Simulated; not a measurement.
```yaml
atoms:
  - { symbol: Al, position_ang: [-0.2912, -1.3804, -1.8002] }
  - { symbol: O, position_ang: [-0.2990, 0.0788, -0.9256] }
  - { symbol: C, position_ang: [0.3307, 1.4399, 1.8804] }
  - { symbol: C, position_ang: [1.1361, 2.5218, 1.2357] }
  - { symbol: C, position_ang: [-1.1142, 1.7519, 2.1040] }
  - { symbol: C, position_ang: [0.8608, 0.2628, 2.2108] }
  - { symbol: H, position_ang: [0.0440, 0.1290, -0.0273] }
  - { symbol: C, position_ang: [0.4441, -3.0062, -1.0020] }
  - { symbol: C, position_ang: [-1.0377, -1.3178, -3.5979] }
  - { symbol: H, position_ang: [1.0951, 3.4395, 1.8310] }
  - { symbol: H, position_ang: [2.1807, 2.2335, 1.1141] }
  - { symbol: H, position_ang: [0.7259, 2.7632, 0.2500] }
  - { symbol: H, position_ang: [-1.6075, 1.9657, 1.1506] }
  - { symbol: H, position_ang: [-1.2235, 2.6458, 2.7264] }
  - { symbol: H, position_ang: [-1.6383, 0.9267, 2.5872] }
  - { symbol: H, position_ang: [0.2645, -0.5147, 2.6764] }
  - { symbol: H, position_ang: [1.9104, 0.0480, 2.0411] }
  - { symbol: H, position_ang: [-0.2502, -3.8476, -1.0951] }
  - { symbol: H, position_ang: [0.6836, -2.8847, 0.0576] }
  - { symbol: H, position_ang: [1.3644, -3.3089, -1.5137] }
  - { symbol: H, position_ang: [-0.3325, -1.7073, -4.3391] }
  - { symbol: H, position_ang: [-1.3092, -0.3012, -3.8912] }
  - { symbol: H, position_ang: [-1.9373, -1.9378, -3.6734] }
```

The product side of a reaction path; geometry: PBE0-D4/def2-TZVP.

Computed with an electronic-structure code, RKS PBE0-D4/def2-TZVPP.

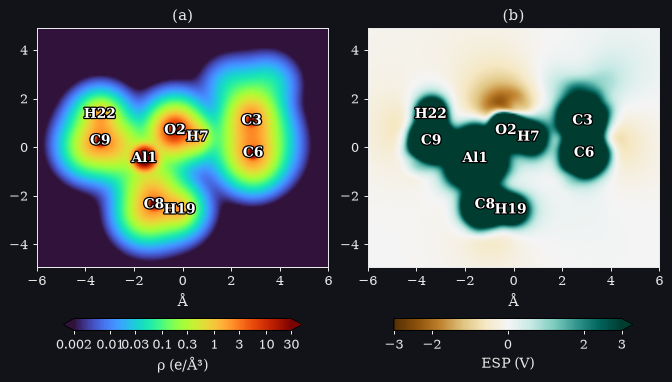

C2H7AlO···C4H8. (a) total electron density; (b) electrostatic potential on the plane of atoms Al1, O2 and H7.

### What does the map show?

- The plane passes through Al, O, C and H nuclei.
- C3···H7 (2.33 Å): the density falls to about 0.1 e/Å³ on the way.
- C–C (1.33 Å): ρ at the midpoint is about 2.4 e/Å³.
- Al–O (1.70 Å): ρ is about 0.91 e/Å³ halfway.
- C–Al (1.95 Å): ρ is about 0.73 e/Å³ halfway.
- O–H (0.96 Å): ρ is about 3.8 e/Å³ halfway.
- Outside the dense part of the complex the potential is most negative (−2.3 V) near O2.

Cost: a run of the PBE0-D4/def2-TZVPP calculation behind this (23 atoms in its input) took 28 s of wall time on one NVIDIA H100 GPU, with 5 threads of AMD EPYC 7R13. Command: `dft run in.yaml --threads 5 --pin off --events-out ev --progress --plain --max-ram 66560MiB --backend cuda --devices 0, --max-vram 37GiB`. The host and GPU were shared, and the program was a development build.
